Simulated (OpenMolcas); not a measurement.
**A workflow on C2H6O3S (dimethyl sulfite)**

We compute a single-point energy (HF/ANO-XS-MB), then a single-point energy (CASSCF(4,4)/ANO-XS-VDZP), then a single-point energy (CASPT2(4,4)/ANO-XS-VDZP) of C2H6O3S (dimethyl sulfite). 

Program for the calculation: OpenMolcas 26.06.

## (1) The molecule

C2H6O3S has 12 atoms, charge 0, and is taken as a singlet. SMILES: `COS(=O)OC`. The shape is that of a GFN2-xTB optimisation. This is one conformer, not always the lowest.

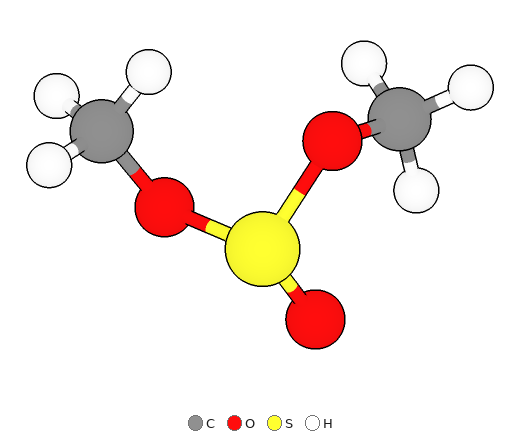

Viewed from a chosen angle; carbon grey, oxygen red, sulfur yellow, hydrogen white.

## (2) The energy at HF/ANO-XS-MB (DKH2) (run 1)

input.xyz reads:

```xyz
12

C     -1.109780    -1.583150     0.678410
O     -0.226410    -1.346420    -0.385910
S      1.229760    -0.642820     0.014350
O      1.870190    -0.449160    -1.249070
O      0.686460     0.845140     0.542260
C      0.444850     1.836260    -0.425780
H     -2.097020    -1.761160     0.252210
H     -1.154870    -0.715900     1.344070
H     -0.803450    -2.462480     1.252320
H      0.995950     1.596820    -1.340360
H     -0.623500     1.890180    -0.651160
H      0.787810     2.792690    -0.031340
```

step1.inp reads:

```
>>> EXPORT MOLCAS_PRINT=2
&GATEWAY
Coord = input.xyz
Basis = ANO-XS-MB
Group = NoSym
&SEWARD
Relativistic = R02E00
&SCF
PrOrbitals = 0
```

Started as:

```sh
$ export MOLCAS_MEM=1860
$ pymolcas step1.inp > step1.log
```

What it wrote:

```text
--- Start Module: gateway ---
[...]
--- Stop Module: gateway /rc=_RC_ALL_IS_WELL_ ---
--- Start Module: seward ---
[...]
      Basis functions           40
--- Stop Module: seward /rc=_RC_ALL_IS_WELL_ ---
--- Start Module: scf ---
[...]
       Convergence after  11 Iterations
[...]
::    Total SCF energy                               -701.7085603157
[...]
      Total spin, S                                     0.0000000000
[...]
      Total electronic charge=   58.000000
      Total            charge=   -0.000000
[...]
      Dipole Moment (debye):
      Origin of the operator (angstrom)=    0.5972   -0.2851   -0.1196
                   X= -1.5490E+00               Y=  1.2912E-01               Z=  2.7094E+00           Total=  3.1236E+00
      Quadrupole Moment (debye*angstrom):
[...]
--- Stop Module: scf /rc=_RC_ALL_IS_WELL_ ---
[...]
```

It took 1.9 s on 1 thread of Arm Neoverse V2, shared host; peak memory 0.38 GiB.

## (3) The energy at CASSCF(4,4)/ANO-XS-VDZP (DKH2, RICD fitting) (run 2)

input.xyz is that of step 2.

step2.inp reads:

```
&gateway
coord=input.xyz
basis=ANO-XS-MB
group=NoSym
&seward
relativistic=R02E00
&rasscf
fileorb=$CurrDir/step1.ScfOrb
alter=4
1 20 28
1 24 29
1 30 33
1 31 34
spin=1
nactel=4 0 0
inactive=27
ras2=4
orblisting=Nothing
>>> COPY $Project.RunFile RUNFIL1
>>> COPY $Project.RasOrb INPORB
&gateway
coord=input.xyz
basis=ANO-XS-VDZP
group=NoSym
ricd
&seward
relativistic=R02E00
>>> COPY $Project.RunFile RUNFIL2
&expbas
&rasscf
fileorb=$Project.ExpOrb
spin=1
nactel=4 0 0
inactive=27
ras2=4
orblisting=Nothing
orbappear=Compact
```

Started as:

```sh
$ export MOLCAS_MEM=1860
$ pymolcas step2.inp > step2.log
```

What it wrote:

```text
--- Start Module: gateway ---
[...]
--- Stop Module: gateway /rc=_RC_ALL_IS_WELL_ ---
[...]
      Basis functions           40
[...]
      Number of active orbitals                  4
[...]
      Spin quantum number                      0.0
[...]
      Active orbitals                            4
[...]
      Number of CSFs                            20
[...]
      Number of root(s) required                 1
[...]
 ###    WARNING: Large orbital rotation.                                     ###
 ###############################################################################
      Molecular orbital  30 of symmetry 1 MO space 2  weight is    0.465648
[...]
      Convergence after 15 iterations
[...]
      printout of CI-coefficients larger than  0.05 for root  1
      energy=    -701.738566
      conf/sym  1111     Coeff  Weight
             1  2200  -0.99056 0.98120
             8  2002   0.06648 0.00442
            11  ud02   0.05394 0.00291
            12  0220   0.08324 0.00693
      Natural orbitals and occupation numbers for root  1
      sym 1:   1.978520   1.983706   0.020454   0.017320
      ************************************************************************************************************************
      *                                                    Final results                                                     *
[...]
::    RASSCF root number  1 Total energy:   -701.73856578
[...]
      Basis functions          118
[...]
--- Start Module: expbas ---
[...]
--- Stop Module: expbas /rc=_RC_ALL_IS_WELL_ ---
--- Start Module: rasscf ---
[...]
      Convergence after 14 iterations
[...]
      Natural orbitals and occupation numbers for root  1
      sym 1:   1.979711   1.982385   0.020255   0.017649
      ************************************************************************************************************************
      *                                                    Final results                                                     *
[...]
::    RASSCF root number  1 Total energy:   -702.52354036
[...]
      Total electronic charge=   58.000000
      Total            charge=   -0.000000
[...]
      Dipole Moment (debye):
      Origin of the operator (angstrom)=    0.5972   -0.2851   -0.1196
                   X= -1.9128E+00               Y=  4.7725E-01               Z=  2.1315E+00           Total=  2.9034E+00
      Quadrupole Moment (debye*angstrom):
[...]
--- Stop Module: rasscf /rc=_RC_ALL_IS_WELL_ ---
[...]
```

Wall time 12 s (1 thread of Arm Neoverse V2, shared host); peak memory 0.38 GiB.

## (4) The energy at CASPT2(4,4)/ANO-XS-VDZP (DKH2, RICD fitting, ipea shift 0.25 Eh, pt2 variant SS) (run 3)

input.xyz is that of step 3.

step3.input reads:

```
* C2H6O3S CASPT2

&GATEWAY
 Coord
 input.xyz
 Basis
 ANO-XS-VDZP
 Group
 NoSym
 RICD

&SEWARD
 Relativistic
 R02E00

&RASSCF
 FileOrb
 $CurrDir/step2.RasOrb
 Spin
 1
 Nactel
 4 0 0
 Inactive
 27
 Ras2
 4
 OrbListing
 Nothing
 OrbAppear
 Compact

&CASPT2
 Imaginary
 0.2
```

Started as:

```sh
$ export MOLCAS_MEM=1860
$ pymolcas step3.input > step3.log
```

What it wrote:

```text
--- Start Module: gateway ---
[...]
--- Stop Module: gateway /rc=_RC_ALL_IS_WELL_ ---
[...]
      Basis functions          118
[...]
--- Start Module: rasscf ---
[...]
      Number of active orbitals                  4
[...]
      Spin quantum number                      0.0
[...]
      Active orbitals                            4
[...]
      Number of CSFs                            20
[...]
      Number of root(s) required                 1
[...]
      Convergence after  4 iterations
[...]
      printout of CI-coefficients larger than  0.05 for root  1
      energy=    -702.523540
      conf/sym  1111     Coeff  Weight
             1  2200  -0.99053 0.98114
             8  2002   0.05841 0.00341
            12  0220   0.07107 0.00505
      Natural orbitals and occupation numbers for root  1
      sym 1:   1.979711   1.982385   0.020255   0.017649
      ************************************************************************************************************************
      *                                                    Final results                                                     *
[...]
::    RASSCF root number  1 Total energy:   -702.52354036
[...]
      Total electronic charge=   58.000000
      Total            charge=   -0.000000
[...]
      Dipole Moment (debye):
      Origin of the operator (angstrom)=    0.5972   -0.2851   -0.1196
                   X= -1.9128E+00               Y=  4.7722E-01               Z=  2.1315E+00           Total=  2.9034E+00
      Quadrupole Moment (debye*angstrom):
[...]
--- Stop Module: rasscf /rc=_RC_ALL_IS_WELL_ ---
[...]
--- Start Module: caspt2 ---
[...]
      E2 (Variational):          -0.9335940839
      Total energy:            -703.4571344487
[...]
      Reference weight:           0.78123
[...]
::    CASPT2 Root  1     Total energy:   -703.45713445
[...]
--- Stop Module: caspt2 /rc=_RC_ALL_IS_WELL_ ---
[...]
```

Wall time 9.6 s (1 thread of Arm Neoverse V2, shared host); peak memory 0.11 GiB.

## (5) Outcome

| quantity | value |
| --- | --- |
| run 1, HF/ANO-XS-MB: total energy | -701.70856 Eh |
| run 1, HF/ANO-XS-MB: dipole moment | 3.12 D |
| run 1, HF/ANO-XS-MB: HOMO energy | -12.91 eV |
| run 1, HF/ANO-XS-MB: LUMO energy | 3.09 eV |
| run 1, HF/ANO-XS-MB: HOMO–LUMO gap | 16.00 eV |
| run 2, CASSCF(4,4)/ANO-XS-VDZP: total energy | -702.52354 Eh |
| run 2, CASSCF(4,4)/ANO-XS-VDZP: dipole moment (CASSCF density) | 2.90 D |
| run 3, CASPT2(4,4)/ANO-XS-VDZP: total energy | -703.45713 Eh |
| run 3, CASPT2(4,4)/ANO-XS-VDZP: dipole moment (CASSCF density) | 2.90 D |

In words: Mulliken charges (run 1, HF/ANO-XS-MB) run from -0.82 on O4 to +1.54 on S3; they depend strongly on the basis.
